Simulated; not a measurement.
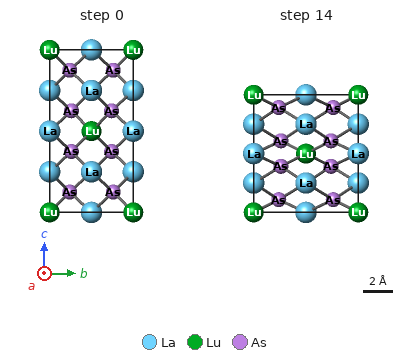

The structure of crystalline La₃LuAs₄ (built on the Li3SbS4-121 type type) before (left) and after (right) a relaxation, at one scale.

The picture is a ball-and-stick view of the conventional cell (2 times the calculation's cell), seen along the a axis. Lengths and directions refer to the drawn axes.

Computed with DFT, PBEsol, plane waves, PAW. Set-up: plane-wave cutoff 420 eV; k-point mesh 6 × 6 × 6; occupations fermi dirac; smearing width 0.03 eV; no spin polarisation; cell and atoms relaxed; force threshold 0.01 eV/Å; at most 120 steps.

Q: Describe what moved and what it gained.

A: The run was cut off at its time limit before the relaxation converged, so the last structure is only a point on the way. Over 14 geometry steps the energy falls by 990 meV per atom. Largest force component: 1.3 eV/Å at the start, 0.069 eV/Å at the end. Pressure: 33.27 GPa at the start and 0.32 GPa at the end. The largest moves relative to the cell, 0.14 Å, are those of As atoms. Lu and La stay in place. Cell: a = b 5.909 → 7.394 Å (+25.1 %), c 11.490 → 8.314 Å (−27.6 %). Volume +13.3 %. Some distances before and after: As–La 2.535 → 2.869 Å, As–La 2.607 → 2.868 Å, As–Lu 2.468 → 2.663 Å. Bond angles that change, for instance: As–Lu–As 108.6° → 140.4°, La–As–Lu 110.8° → 141.9°, As–La–As 113.0° → 143.4°. The space group stays I-42m (No. 121).

Timing: the PBEsol relaxation behind this (8 atoms in its input) was stopped at its time limit after 5.8 min of wall time on 4 threads of Arm Neoverse V1, with a peak memory of 0.91 GiB. Command: `dft run input.yaml --threads 4 --pin off --max-ram 4608MiB --backend cpu --events-out ev --progress --plain --runs-dir out`. The host was shared, and the program was a development build.
